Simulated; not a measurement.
# C2F2Si (SMILES FC#C[Si]F): what the fields show

```yaml
atoms:
  - { symbol: C, position_ang: [-1.2512, 0.4874, 1.0759] }
  - { symbol: C, position_ang: [-0.2314, 0.0024, 0.6132] }
  - { symbol: F, position_ang: [1.1912, -1.8877, -0.6106] }
  - { symbol: F, position_ang: [-2.3347, 0.9717, 1.5527] }
  - { symbol: Si, position_ang: [1.4762, -0.4162, 0.0260] }
```

Geometry: B3LYP/6-31G*.

Level of theory: isolated molecule in a Gaussian basis; Kohn-Sham density functional theory, functional PBE0.

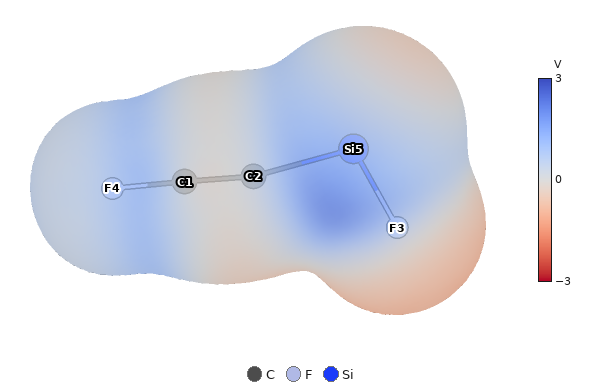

Figure 1. The electrostatic potential painted on the density surface at 0.002 e/bohr³, seen at a tilt; the colour scale runs from red (negative) to blue (positive).

> Where is the surface potential most negative and most positive?

The most negative region (about −0.9 V, or −21 kcal/mol for a unit charge) lies over F3, the most positive (about +2.0 V, or +46 kcal/mol for a unit charge) over Si5.

> How polar is the molecule by this calculation?

Its dipole moment is 1.51 D.

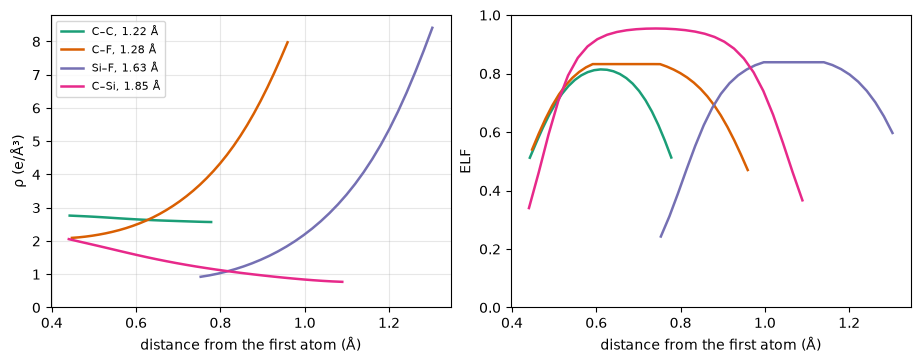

Figure 2. Electron density and electron localisation function along straight lines between neighbouring atoms. The curves leave out the atomic cores.

> Compare the contacts.

C–C (1.22 Å): ρ is about 2.6 e/Å³ halfway; the ELF peaks at about 0.80 between the atoms; a short, multiple covalent bond.
C–F (1.28 Å): ρ at the midpoint is about 2.7 e/Å³; the ELF peaks at about 0.85 between the atoms; a polar covalent bond.
Si–F (1.63 Å): the density is about 1.1 e/Å³ at the midpoint; the ELF peaks at about 0.85 in the valence shell of F, 0.6 Å from its nucleus, and is about 0.45 at the midpoint.
C–Si (1.85 Å): ρ is about 0.93 e/Å³ halfway; the ELF peaks at about 0.95 between the atoms: a shared electron pair.

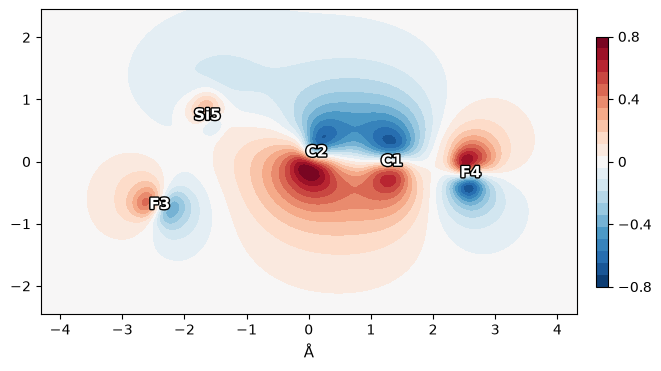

Figure 3. The HOMO−1 on the molecular plane (values in Å⁻³ᐟ²; the overall sign is arbitrary).

> What is the character of this orbital?

By Hirshfeld shares it lies mainly on C2 (about 45 %), C1 (about 35 %) and F4 (about 10 %); it is symmetric in the molecular plane (an in-plane orbital: σ, lone-pair or in-plane π type). Its energy is −8.76 eV.

Run time: the run behind this (5 atoms in its input) took 18 s (wall time) on one thread of AMD EPYC (Zen 3). Launch command: `dft run input.yaml --threads 1 --pin off --max-ram 2610MiB --events-out events.jsonl --progress --plain --runs-dir runs`. The host was shared, and the program was a development build.
